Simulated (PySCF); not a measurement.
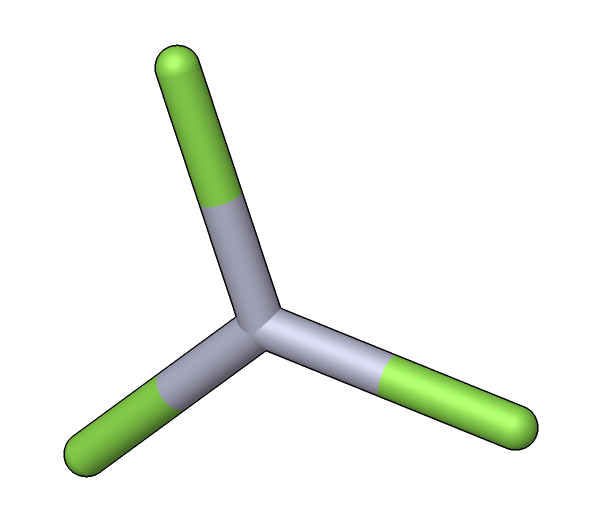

Colours: mercury light grey, fluorine green.

The species has charge −1 and is a spin singlet.

Give the formula.

Answer. HgF₃⁻, 4 atoms: 1 mercury and 3 fluorine.

Which point group does it belong to?

Answer. C2v.

How many sets of symmetry-equivalent atoms are there?

Answer. 3: 1 Hg, 1 F, 2 F.

How many bonds of each kind are drawn?

Answer. 3 F–Hg. Sticks follow a distance rule.

More results for the same structure follow; atom numbers are the same in all pictures, views and colours differ. The geometry was computed by an optimisation with B3LYP/def2-SVPD with core potentials.

Electronic properties

Method: RKS-based B3LYP, Hg def2-SVPD with ECP60, F def2-SVPD; scalar-relativistic core potentials; density fitting (PySCF 2.14.0).

Computed properties:

- HOMO energy (Kohn–Sham orbital): −3.75 eV
- mean static polarisability: 43.1 bohr³
- ideal-gas entropy at 298 K (rigid rotor, harmonic): 346.3 J/(mol K)
- harmonic zero-point energy: 8.9 kJ/mol

Charges

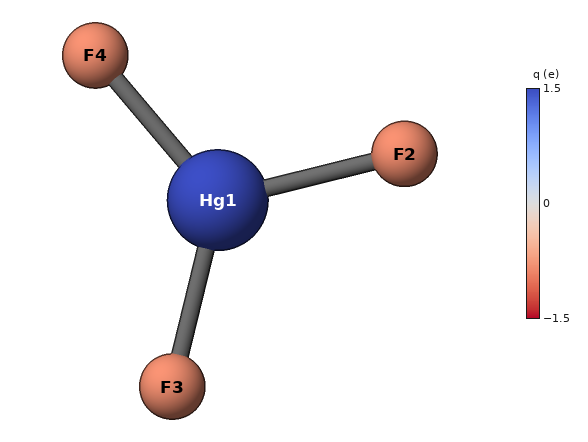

Atoms are coloured by their atomic polar tensor charges. Method: RKS-based B3LYP, Hg def2-SVPD with ECP60, F def2-SVPD; scalar-relativistic core potentials; density fitting (PySCF 2.14.0).

List the atomic polar tensor charges.

```tsv
atom	value (e)
Hg1	1.49
F2	−0.84
F3	−0.83
F4	−0.83
```

Thermal motion

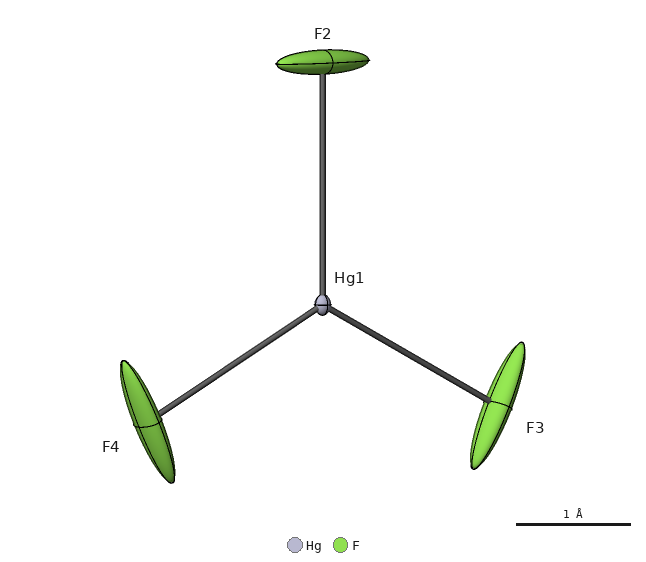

Displacement ellipsoids at the 50 % level, from the internal vibrations of the free molecule (harmonic, no overall translation or rotation; no half-axis is drawn under 0.075 Å). Vibrations computed with RKS-based B3LYP, Hg def2-SVPD with ECP60, F def2-SVPD; scalar-relativistic core potentials; density fitting (PySCF 2.14.0). Temperature: 600 K.

Give the displacement parameters, one line for each set of equivalent atoms.

```csv
atom,U_eq (Å²),rms amplitudes (Å)
Hg1,0.0021,"0.030, 0.042, 0.060"
F2,0.0386,"0.068, 0.100, 0.318"
"F3, F4",0.0566,"0.066, 0.111, 0.391"
```

Run time: the PySCF run behind this (4 atoms in its input) took 28 s of wall time on 4 threads (processor not recorded).
